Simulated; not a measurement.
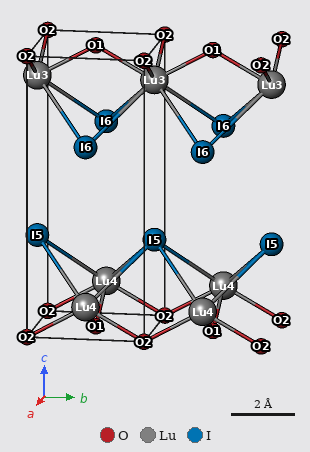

Starting structure of crystalline LuIO (built on the PbFCl type type). Style: ball-and-stick. Shown: the cell of the calculation, repeated 1 × 2 × 1 with one cell outlined, slightly off an axis.

All numbers below come from an electronic-structure code, DFT, r2SCAN+rVV10, plane waves, PAW.

Input file:
```yaml
crystal:
  lattice:
    - [3.8230773365, 0.0, 0.0]
    - [0.0, 3.8230773365, 0.0]
    - [0.0, 0.0, 9.2654682614]
  atoms:
    - { symbol: O, position: [0.5, 0.5, 0.0] }
    - { symbol: O, position: [0.0, 0.0, 0.0] }
    - { symbol: Lu, position: [0.5, 0.0, 0.8851145738] }
    - { symbol: Lu, position: [0.0, 0.5, 0.1148854262] }
    - { symbol: I, position: [0.5, 0.0, 0.3166597047] }
    - { symbol: I, position: [0.0, 0.5, 0.6833402953] }
kpoints:
  mp_grid: { grid: [6, 6, 4] }
hamiltonian:
  xc: r2scan
  dispersion: rvv10
scf:
  occupations: { method: fermi_dirac, width: 0.03 }
relax:
  f_tol: 0.01
  cell: {}
  max_steps: 120
```

Run as
```bash
dft run input.yaml --threads 2 --pin off --max-ram 2211MiB --backend cpu --events-out ev --progress --plain --runs-dir out
```

Q: Predict the outcome.

A: Over 3 accepted moves (4 points after the start) the energy falls by 1.3 meV per atom. The largest force component goes from 0.11 to 0.0013 eV/Å. The pressure goes from 0.94 to 0.00 GPa. At 1 point the geometry stayed and the basis and grid were re-selected for the new cell (energy shift of less than 0.05 meV per atom at most each time). The largest moves relative to the cell, 0.040 Å, are those of I5 and I6. I5 goes along +c. Largest moves by element: I 0.040 Å, Lu 0.010 Å. O stays in place. Cell: a = b 3.823 → 3.842 Å (+0.5 %), c 9.265 → 9.165 Å (−1.1 %). Volume −0.1 %. Near-neighbour distances that change, for instance: Lu3–I6 3.287 → 3.303 Å, Lu3–Lu4 3.441 → 3.449 Å, O1–Lu3 2.188 → 2.195 Å, Lu3–I5 3.998 → 4.005 Å. The space group stays P4/nmm (No. 129). The run took 97 s on 2 threads of Arm Neoverse V2, with other jobs on the host, peak memory 0.94 GiB.

The structure at the end:

```
CELL_PARAMETERS angstrom
3.84227 0.00000 0.00000
0.00000 3.84227 0.00000
0.00000 0.00000 9.16511
ATOMIC_POSITIONS crystal
O 0.50000 0.50000 0.00000
O 0.00000 0.00000 0.00000
Lu 0.50000 0.00000 0.88405
Lu 0.00000 0.50000 0.11595
I 0.50000 0.00000 0.32099
I 0.00000 0.50000 0.67901
```

The end point in the same view:

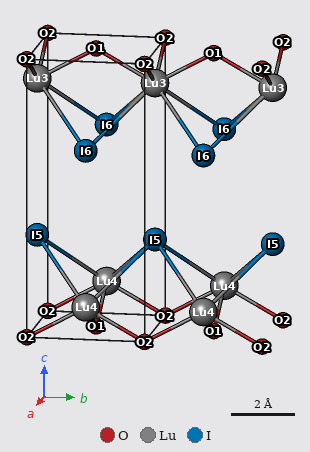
